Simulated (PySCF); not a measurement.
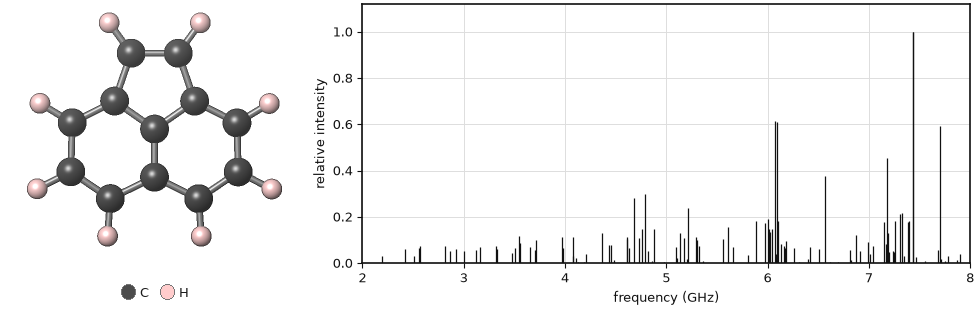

C₁₂H₈ (acenaphthylene), SMILES C1=Cc2cccc3cccc1c23. Simulated rotational absorption lines between 2 and 8 GHz at 2 K: rigid rotor with the equilibrium constants and dipole of one optimised conformer (PBE0-D3(BJ)/def2-SVP, PySCF), commonest isotopes; no centrifugal distortion, hyperfine structure, internal rotation or nuclear-spin weights; lines within 1 MHz of each other are summed.

What are the rotational constants, and what kind of rotor is it?

Answer. Rotational constants A, B, C = 1.514, 1.222, 0.6761 GHz; Ray's κ = 0.30, an asymmetric top on the oblate side.

Which dipole components drive the lines?

Answer.
|μa|, |μb|, |μc| = 0.00, 0.37, 0.00 D; b-type lines carry 100 % of the intensity in this range.

Caveats: coarse grid, loose stop and no frequency check, small forces are noise and the end may be a saddle.

Run time: the PBE0-D3(BJ)/def2-SVP geometry optimisation behind this (20 atoms in its input) took 2.8 min of wall time on one thread of Arm Neoverse V2, with a peak memory of 0.92 GiB. The host was shared with other jobs, which can slow a run.
